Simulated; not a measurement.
# linear Ir chain: one chain at several levels of theory, part 3 of 4

How many channels does the linear Ir chain carry, and how sure is the answer?

DFT PBE, plane waves, PAW; relaxation of a chain's period (the session's first sound run).

So far, conductance of the lead as this run defines it (G₀): 5.00 in steps 3, 5 and 7.

## (8) Relaxation of atoms and period

This step: DFT LDA, plane waves, PAW; relaxation of a chain's period.

The relaxation is repeated under another functional. LDA has no gradient terms and tends to overbind, so it marks the short end of the likely bond lengths.

Input file input.yaml:

```yaml
crystal:
  lattice:
    - [7.5, 0.0, 0.0]
    - [0.0, 7.5, 0.0]
    - [0.0, 0.0, 2.6226]
  atoms:
    - { symbol: Ir, position: [0.5, 0.5, 0.0], spin: 1.0 }
magnetization:
  spin_polarized: true
kpoints:
  mp_grid: { grid: [1, 1, 31] }
scf:
  occupations: { method: fermi_dirac, width: 0.05 }
hamiltonian:
  xc: lda
relax:
  cell: { fix: [a, b, alpha, beta, gamma] }
  max_steps: 60
```

Run with:

```console
$ dft run input.yaml --threads 4 --pin off --max-ram 8192MiB --backend cpu --events-out ev --progress --plain --runs-dir out
```

Numbers of over 12 decimals in the logs are rounded to 6 here.

The program printed:

```text
[...]
Crystal: 1 atoms, lattice volume = 147.521 Å³
Basis set: ecut = 420 eV, 2913 PW (Γ)
Bands: 13, of which v1, the nominal top of the filled ones, is band 9 counted from 1 (8 counted from 0)
Symmetry: 16 space group operations
[...]
k-points: 16 of 31
[...]
Starting moments: Σ|m| = 1 μB on 1 of 1 site
[...]
-0.116913       0.000000       0.000000
        0.000000      -0.116913       0.000000
        0.000000       0.000000      -0.014054
  P = ⅓ Tr σ = -0.0826 GPa (-0.826 kbar)
--- Relaxed structure (5 steps of the walk, 5 accepted, 1 SCFs on fresh bases) ---
[...]
cell:  # Å, volume = 126.1969 Å³
    - [7.5, 0.0, 0.0]
    - [0.0, 7.5, 0.0]
    - [0.0, 0.0, 2.243501]
  atoms:
    - { symbol: Ir, position: [0.5, 0.5, 0.0] }
[key lines of the parts left out:]
SCF converged after 8 iterations
Magnetization: 0.5826 μB (8.7913 up, 8.2087 down)
Free energy (F): -11658.792471 eV
Fermi energy:    -2.576311 eV
```

Elapsed: 6.9 s, on 4 threads of Intel Xeon 6975P-C (Granite Rapids), shared host; peak memory 0.41 GiB.

Relaxation path:

| step | energy less that of the first step (eV) | largest force component (eV/Å) | pressure (GPa) | volume (Å³) |
| --- | --- | --- | --- | --- |
| 1 | 0.0000 | 0.0000 | -3.61 | 147.52 |
| 2 | -0.4753 | 0.0000 | -3.45 | 140.33 |
| 3 | -0.8683 | 0.0000 | -2.37 | 133.14 |
| 4 | -1.0338 | 0.0000 | 0.03 | 125.95 |
| 5 | -1.0340 | 0.0000 | -0.08 | 126.20 |
| 6* | -1.0330 | 0.0000 | -0.08 | 126.20 |

Relaxation steps marked * repeat the geometry before them on a plane-wave basis chosen anew for their cell, so energy and pressure can jump there.

| cell as run | before | after | change |
| --- | --- | --- | --- |
| c (Å) | 2.623 | 2.244 | -14.5 % |

Final coordinates:

```xyz
1
Lattice="7.5000 0.0000 0.0000 0.0000 7.5000 0.0000 0.0000 0.0000 2.2435" Properties=species:S:1:pos:R:3
Ir    3.7500    3.7500    0.0000
```

The cell's length comes to 2.244 Å, -1.7 % against the first run, with an absolute moment of 0.58 μB a cell. That is -14 % against the start, more than a small adjustment.

The cell shrank by 14.5 % in its periodic edges.

## (9) Bands of the perfect wire, level LDA, k-mesh 1×1×36

This step: DFT LDA, plane waves, PAW; channels and complex bands of a perfect chain.

The channels are counted again under LDA, at the period that it gave.

input.yaml, the sections that differ from step 8:

```yaml
crystal:
  lattice:
    - [7.5, 0.0, 0.0]
    - [0.0, 7.5, 0.0]
    - [0.0, 0.0, 2.2435008312]
  atoms:
    - { symbol: Ir, position: [0.5, 0.5, 0.0], spin: 0.4 }
kpoints:
  mp_grid: { grid: [1, 1, 36] }
  band_path: { path: ["Γ", Z], npoints: 60 }
output:
  transmission:
    e_range: [-2, 2]
    de: 0.035
    kmesh: [1, 1]
    reduced_basis: true
    leads: [[0, 0]]
  dos: { projected: true, e_range: [-6, 4] }
# magnetization, scf, hamiltonian: as in step 8
# relax: removed
```

The program printed:

```text
[...]
Crystal: 1 atoms, lattice volume = 126.197 Å³
Basis set: ecut = 420 eV, 2463 PW (Γ)
Bands: 13, of which v1, the nominal top of the filled ones, is band 9 counted from 1 (8 counted from 0)
Symmetry: 16 space group operations
[...]
k-points: 19 of 36
[...]
Starting moments: Σ|m| = 0.4 μB on 1 of 1 site
[...]
--- Transmission ---
  basis      : 497 plane waves across, 3 finite elements along
  points     : 1, standing for a mesh of 1 x 1
[...]
crystal 0  : Ir1, at the sites [0, 0], period 2.2435 Å: whole cells are its period
[...]
filled         : 1.7 meV over the level at which it is neutral
    channels       : 4.000000e0 up, 6.000000e0 down
[...]
[key lines of the parts left out:]
SCF converged after 12 iterations
Magnetization: 0.6095 μB (8.8048 up, 8.1952 down)
Free energy (F): -11658.794413 eV
Fermi energy:    -2.552636 eV
```

Run time: 18 s. Hardware: 4 threads; peak memory 0.49 GiB.

At the computed energy nearest the Fermi level there are 4 spin-up and 6 spin-down channels, and the thermal average gives 5.00 G₀.

## (10) Comparing the runs

Times are for 4 threads of Intel Xeon 6975P-C (Granite Rapids), shared host. The runs compared:

| no. | level | conductance of the lead as this run defines it (G₀) | absolute moment (μB) | time | memory (GiB) |
| --- | --- | --- | --- | --- | --- |
| 1 | PBE | 5.000 | 0.6662 | 19 s | 0.5 |
| 2 | PBEsol | 5.000 | 0.6513 | 18 s | 0.49 |
| 3 | RPBE | 5.000 | 0.6817 | 20 s | 0.5 |
| 4 | LDA | 5.001 | 0.6113 | 18 s | 0.49 |

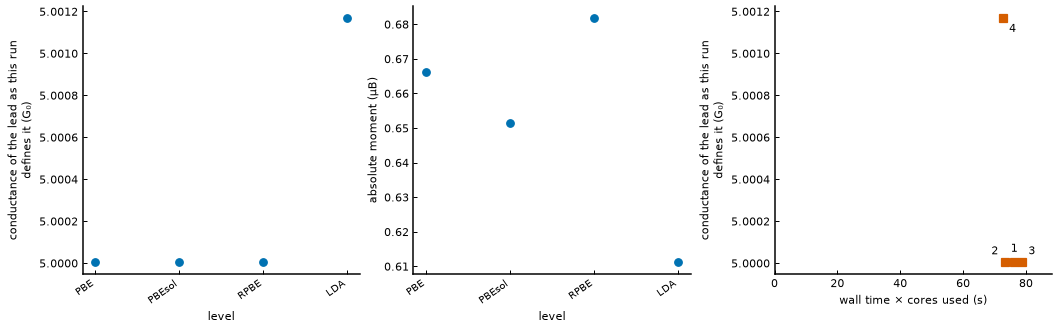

The series as plots; the last panel sets the first result against cost, with the runs numbered as in the table.

The runs together, line spin up. Open channels of the lead, spin up against energy, zero at the Fermi level:

| energy (eV) | PBE | PBEsol | RPBE | LDA |
| --- | --- | --- | --- | --- |
| -2.000 | 4 | 4 | 4 | 4 |
| -1.510 | 6 | 6 | 6 | 6 |
| -0.985 | 6 | 6 | 6 | 6 |
| -0.495 | 6 | 6 | 6 | 6 |
| -0.005 | 4 | 4 | 4 | 4 |
| 0.485 | 4 | 4 | 4 | 4 |
| 1.010 | 3 | 3 | 3 | 3 |
| 1.500 | 3 | 3 | 3 | 3 |

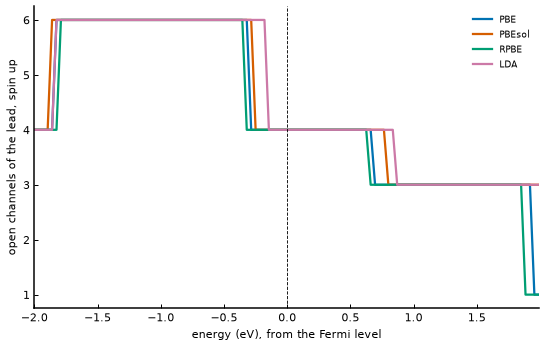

Open channels of the lead, spin up, plotted against energy.

## (11) Relaxation of atoms and period, cutoff 925.187 eV

This step: DFT PBE, plane waves, norm-conserving; relaxation of a chain's period.

The same functional on other atomic datasets tests how far the result hangs on the treatment of the cores. Against the first PBE run of this kind, the cutoff is 925.187 eV against 420.

input.yaml, the sections that differ from step 9:

```yaml
crystal:
  lattice:
    - [7.5, 0.0, 0.0]
    - [0.0, 7.5, 0.0]
    - [0.0, 0.0, 2.6226]
  atoms:
    - { symbol: Ir, position: [0.5, 0.5, 0.0], spin: 1.0 }
kpoints:
  mp_grid: { grid: [1, 1, 31] }
hamiltonian:
  xc: pbe
  pseudopotentials: { kind: nc }
relax:
  cell: { fix: [a, b, alpha, beta, gamma] }
  max_steps: 60
# magnetization, scf: as in step 9
# output: removed
```

The program printed:

```text
[...]
Crystal: 1 atoms, lattice volume = 147.521 Å³
Basis set: ecut = 925.187132 eV, 9425 PW (Γ), exchange–correlation on 150×150×54 points (8 copies of the dense FFT grid, shifted against one another)
Bands: 13, of which v1, the nominal top of the filled ones, is band 9 counted from 1 (8 counted from 0)
Symmetry: 16 space group operations
[...]
-0.122365       0.000000       0.000000
        0.000000      -0.122365       0.000000
        0.000000       0.000000       0.036234
  P = ⅓ Tr σ = -0.0695 GPa (-0.695 kbar)
--- Relaxed structure (5 steps of the walk, 5 accepted, 1 SCFs on fresh bases) ---
[...]
cell:  # Å, volume = 128.4250 Å³
    - [7.5, 0.0, 0.0]
    - [0.0, 7.5, 0.0]
    - [0.0, 0.0, 2.283111]
  atoms:
    - { symbol: Ir, position: [0.5, 0.5, 0.0] }
[key lines of the parts left out:]
SCF converged after 5 iterations
Magnetization: 0.6526 μB (8.8263 up, 8.1737 down)
Free energy (F): -3588.379957 eV
Fermi energy:    -2.328372 eV
```

Elapsed: 21 s, on 4 threads; peak memory 0.72 GiB.

The cell's length comes to 2.283 Å, +0.0 % against the first run, with an absolute moment of 0.65 μB a cell. That is -13 % against the start, more than a small adjustment.

## (12) The relaxed wire

This step: DFT PBE, plane waves, PAW; relaxation of a chain's period.

The same relaxation without spin shows what magnetism does to the bond.

input.yaml, the sections that differ from step 11:

```yaml
crystal:
  lattice:
    - [7.5, 0.0, 0.0]
    - [0.0, 7.5, 0.0]
    - [0.0, 0.0, 2.6226]
  atoms:
    - { symbol: Ir, position: [0.5, 0.5, 0.0] }
hamiltonian:
  xc: pbe
# kpoints, scf, relax: as in step 11
# magnetization: removed
```

The program printed:

```text
[...]
Crystal: 1 atoms, lattice volume = 147.521 Å³
Basis set: ecut = 420 eV, 2913 PW (Γ), exchange–correlation on 108×108×36 points (8 copies of the dense FFT grid, shifted against one another)
Bands: 13, of which v1, the nominal top of the filled ones, is band 9 counted from 1 (8 counted from 0)
Symmetry: 16 space group operations
[...]
k-points: 16 of 31
[...]
--- Stress (GPa, compression-positive) ---
       -0.123587       0.000000       0.000000
        0.000000      -0.123587       0.000000
        0.000000       0.000000       0.018387
  P = ⅓ Tr σ = -0.0763 GPa (-0.763 kbar)
--- Relaxed structure (5 steps of the walk, 5 accepted, 1 SCFs on fresh bases) ---
[...]
cell:  # Å, volume = 128.2134 Å³
    - [7.5, 0.0, 0.0]
    - [0.0, 7.5, 0.0]
    - [0.0, 0.0, 2.279349]
  atoms:
    - { symbol: Ir, position: [0.5, 0.5, 0.0] }
[key lines of the parts left out:]
SCF converged after 6 iterations
Free energy (F): -11931.483810 eV
Fermi energy:    -2.378783 eV
```

Wall time 3.8 s (4 threads); peak memory 0.44 GiB.

The cell's length comes to 2.279 Å, -0.2 % against the first run, with spin left out. That is -13 % against the start, more than a small adjustment.

## (13) The series together

Times are for 4 threads of Intel Xeon 6975P-C (Granite Rapids), shared host. Results by setting:

| no. | level | cell length along the wire (Å) | absolute moment (μB) | time | memory (GiB) |
| --- | --- | --- | --- | --- | --- |
| 1 | PBE | 2.283 | 0.6454 | 9.9 s | 0.46 |
| 2 | PBEsol | 2.259 | 0.6318 | 9.6 s | 0.46 |
| 3 | RPBE | 2.296 | 0.6636 | 9.8 s | 0.48 |
| 4 | LDA | 2.244 | 0.5835 | 6.9 s | 0.41 |
| 5 | PBE, NC files | 2.283 | 0.6543 | 21 s | 0.72 |
| 6 | PBE, no spin | 2.279 | 0 | 3.8 s | 0.44 |

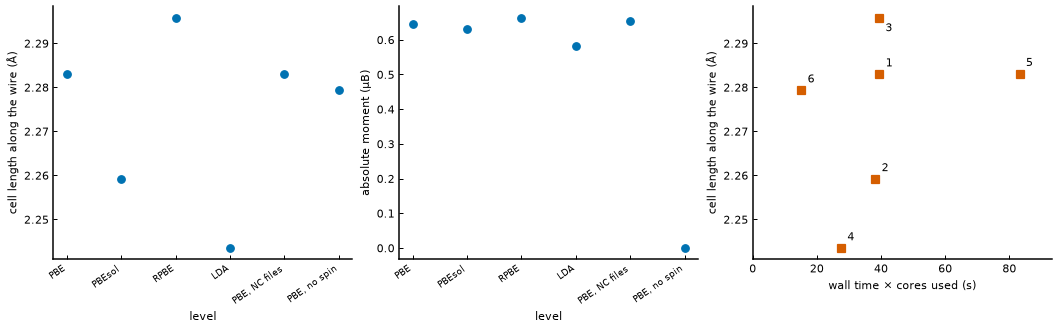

The series as plots; the last panel sets the first result against cost, with the runs numbered as in the table.

## (14) With spin-orbit coupling, moment axis along the chain

This step: DFT PBE, plane waves, fully relativistic PAW; channels of a perfect chain with spin-orbit coupling.

Spin-orbit coupling mixes the spins and splits bands that cross or touch without it, so it can open or close channels. Fully relativistic datasets take the place of the scalar ones. The window is narrow, since spinor matrices are twice as large.

Input file input.yaml:

```yaml
crystal:
  lattice:
    - [7.5, 0.0, 0.0]
    - [0.0, 7.5, 0.0]
    - [0.0, 0.0, 2.2830004029]
  atoms:
    - { symbol: Ir, position: [0.5, 0.5, 0.0], spin: 0.46, spin_axis: [0.0, 0.0, 1.0] }
kpoints:
  mp_grid: { grid: [1, 1, 36] }
  band_path: { path: ["Γ", Z], npoints: 60 }
scf:
  occupations: { method: fermi_dirac, width: 0.05 }
hamiltonian:
  xc: pbe
  pseudopotentials: { kind: paw_fr }
output:
  transmission:
    e_range: [-0.42, 0.42]
    de: 0.035
    kmesh: [1, 1]
    reduced_basis: false
    leads: [[0, 0]]
magnetization:
  noncollinear: true
  spin_orbit: true
```

The program printed:

```text
[...]
Crystal: 1 atoms, lattice volume = 128.419 Å³
Basis set: ecut = 420 eV, 2511 PW (Γ)
Bands: 26, of which v1, the nominal top of the filled ones, is band 17 counted from 1 (16 counted from 0)
Symmetry: 8 space group operations + 8 with time reversal
[...]
k-points: 19 of 36
Projection manifold: j_resolved (fully-relativistic pseudo-atomic orbitals)
[...]
Starting moments: Σ|m| = 0.46 μB on 1 of 1 site
[...]
SCF iter  17: F=-11963.456300 eV  HF=-11963.456300 eV  |F-HF|=1.09e-11  |Δ(HF+E_count)|=  6.91e-11  Δρ=4.38e-8  dr2=5.52e-13  dr2_m=6.02e-13  ethr=1.00e-12  |M|=2.42e-6 ∫|m|=2.47e-6 μB  |m|>n=0.0e0 m-floor=0.0e0 τ_xc=1.1e-13 mc-row=0.0e0  ⟨swp⟩=2.0  Hψ=797  notcnv=0
WARN: the starting moments were not kept: the SCF closed with an absolute magnetisation of 2.4e-6 μB, where they sum to 0.46 μB in size (1 site). That is at most 0.1 of that sum. Measured as dr2_m measures the in/out step, that magnetisation stands 1.0e-12 eV from none, at or under the dr2_threshold of 1.0e-7 eV: it is no larger than a step whose dr2_m would equal this threshold. The system may hold no moment; this S [...]
SCF 1 converged in 17 iterations: F = -11963.456300 eV  dr2 = 5.52e-13
[...]
transmission: 4 of 4 steps passed
SCF converged after 17 iterations
Magnetization: |M| = 0.0000 μB,  M = (-0.0000, +0.0000, +0.0000) μB
Absolute magnetization: 0.0000 μB (∫|m|, with the PAW one-centre terms)
  site 0: m = (-0.0000, +0.0000, +0.0000) μB, |m| = 0.0000 μB  (R = 0.94 Å)
Free energy (F): -11963.456300 eV
[...]
Internal energy: -11963.438092 eV  (E = F + TS)
E sigma→0 (E₀):  -11963.447196 eV
Entropy (-TS):   -0.018208 eV (-18.208 meV/atom)
Fermi energy:    -2.194237 eV
[...]
--- Band table (eV; the first three rows and the last of 19) ---
  k-point 0: bands = [... 13 lower, -4.4223, -3.5008, -3.5008, -0.4624, -0.4624, 0.1897, 0.1897, 0.3574, ... 5 higher]
  k-point 1: bands = [... 13 lower, -4.4137, -3.4901, -3.4901, -0.6803, -0.6803, -0.0125, -0.0125, 0.5462, ... 5 higher]
  k-point 2: bands = [... 13 lower, -4.3884, -3.4584, -3.4583, -1.1081, -1.1081, -0.4264, -0.4264, 0.8911, ... 5 higher]
  k-point 18: bands = [... 13 lower, -2.8552, -1.8589, -1.8589, -1.3701, -1.3701, 2.9074, 2.9074, 7.6764, ... 5 higher]
--- Transmission ---
  basis      : 497 plane waves across, 4 finite elements along
  points     : 1, standing for a mesh of 1 x 1
[...]
crystal 0  : Ir1, at the sites [0, 0], period 2.2830 Å: whole cells are its period
[...]
filled         : 19.9 meV over the level at which it is neutral
    channels       : 1.000000e1 of both spins
[...]
```

Wall time 2.8 min (4 threads); peak memory 5.1 GiB; 6.7 min of CPU time.

This step gave:

| Quantity | Value |
| --- | --- |
| energy at zero smearing | -11963.4472 eV |
| conductance of the lead as this run defines it | 5.000 G₀ |
| channels at the energy nearest the Fermi level, both spins | 10 |

Table of open channels of the lead, both spins by energy, zero at the Fermi level:

| energy (eV) | open channels of the lead, both spins |
| --- | --- |
| -0.420 | 10 |
| -0.385 | 10 |
| -0.315 | 10 |
| -0.280 | 10 |
| -0.210 | 10 |
| -0.175 | 10 |
| -0.140 | 10 |
| -0.070 | 10 |
| -0.035 | 10 |
| 0.000 | 10 |
| 0.035 | 10 |
| 0.070 | 10 |
| 0.140 | 10 |
| 0.175 | 10 |
| 0.210 | 10 |
| 0.280 | 10 |
| 0.315 | 10 |
| 0.385 | 8 |
| 0.420 | 8 |

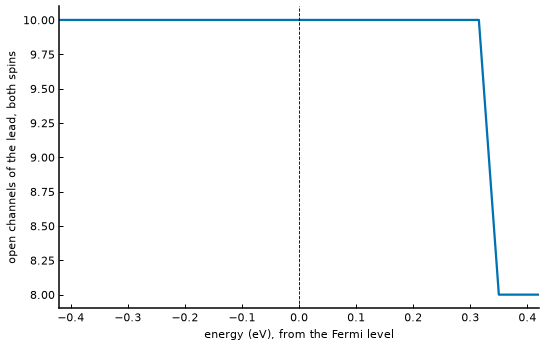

Open channels of the lead, both spins, plotted against energy.

The slowest values at each energy, most degenerate partners merged, listed up to 1.5 1/Å. Im kz of the slowest decaying states against energy, zero at the Fermi level:

| energy (eV) | decay 1 (Å⁻¹) | decay 2 (Å⁻¹) | decay 3 (Å⁻¹) | decay 4 (Å⁻¹) |
| --- | --- | --- | --- | --- |
| -0.420 | 0.326 | 1.17 | 1.19 | 1.21 |
| -0.350 | 0.366 | 1.16 | 1.18 | 1.21 |
| -0.280 | 0.401 | 1.15 | 1.17 | 1.20 |
| -0.175 | 0.446 | 1.14 | 1.16 | 1.19 |
| -0.105 | 0.472 | 1.14 | 1.16 | 1.18 |
| -0.035 | 0.496 | 1.13 | 1.15 | 1.17 |
| 0.000 | 0.508 | 1.12 | 1.14 | 1.17 |
| 0.035 | 0.518 | 1.12 | 1.14 | 1.16 |
| 0.105 | 0.539 | 1.11 | 1.13 | 1.15 |
| 0.175 | 0.558 | 1.10 | 1.12 | 1.15 |
| 0.280 | 0.585 | 1.09 | 1.11 | 1.13 |
| 0.350 | 0.0761 | 0.601 | 1.08 | 1.10 |
| 0.420 | 0.180 | 0.617 | 1.08 | 1.10 |

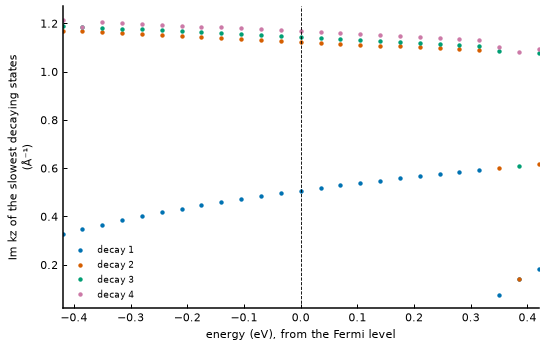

Im kz of the slowest decaying states against energy.

The electronic bands at the labelled points (eV, zero at the Fermi level):

| point | band 13 | band 14 | band 15 | band 16 | band 17 | band 18 | band 19 | band 20 |
| --- | --- | --- | --- | --- | --- | --- | --- | --- |
| Γ | -2.23 | -2.23 | -1.31 | -1.31 | 1.73 | 1.73 | 2.38 | 2.38 |
| Z | -0.66 | -0.66 | 0.34 | 0.34 | 0.82 | 0.82 | 5.10 | 5.10 |

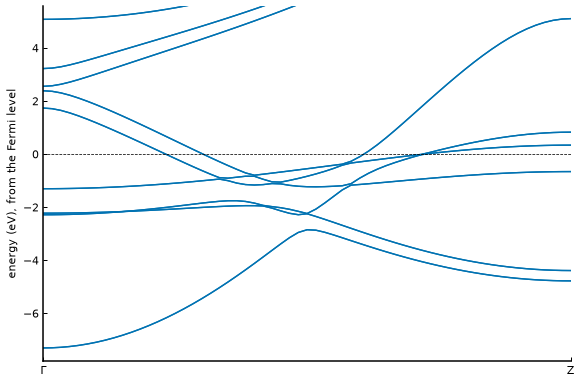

Electronic bands along the path.

At the computed energy nearest the Fermi level there are 10 spinor channels, and the thermal average gives 5.00 G₀. The run ends with no moment.

## (15) Two-component spinors, moment axis across the chain

The starting moment is set across the chain: where a moment survives, spin-orbit coupling makes energy and bands depend on its direction.

Changes to input.yaml since step 14:

```diff
@@ -6,3 +6,3 @@
   atoms:
-    - { symbol: Ir, position: [0.5, 0.5, 0.0], spin: 0.46, spin_axis: [0.0, 0.0, 1.0] }
+    - { symbol: Ir, position: [0.5, 0.5, 0.0], spin: 0.46, spin_axis: [0.0, 1.0, 0.0] }
 kpoints:
```

The program printed:

```text
[...]
Crystal: 1 atoms, lattice volume = 128.419 Å³
Basis set: ecut = 420 eV, 2511 PW (Γ)
Bands: 26, of which v1, the nominal top of the filled ones, is band 17 counted from 1 (16 counted from 0)
Symmetry: 4 space group operations + 4 with time reversal
[...]
k-points: 19 of 36
Projection manifold: j_resolved (fully-relativistic pseudo-atomic orbitals)
[...]
--- Transmission ---
  basis      : 497 plane waves across, 4 finite elements along
  points     : 1, standing for a mesh of 1 x 1
[...]
crystal 0  : Ir1, at the sites [0, 0], period 2.2830 Å: whole cells are its period
[...]
filled         : 19.9 meV over the level at which it is neutral
    channels       : 1.000000e1 of both spins
[...]
[key lines of the parts left out:]
SCF converged after 18 iterations
Magnetization: |M| = 0.0000 μB,  M = (-0.0000, -0.0000, +0.0000) μB
Free energy (F): -11963.456300 eV
Fermi energy:    -2.194237 eV
```

The job ended after 2.1 min (4 threads; peak memory 5.1 GiB).

At the computed energy nearest the Fermi level there are 10 spinor channels, and the thermal average gives 5.00 G₀. The run ends with no moment.

[end of part 3 of 4]

[Logs are printed without paths, hosts, clocks, repeated set-up lines and the standing remarks that a program may print on its own settings, such as how far it seeks lower states.]

[Hosts, paths, dates, database ids (printed as entryN), source tags and the programs' standing remarks are cut or masked in the printed files.]
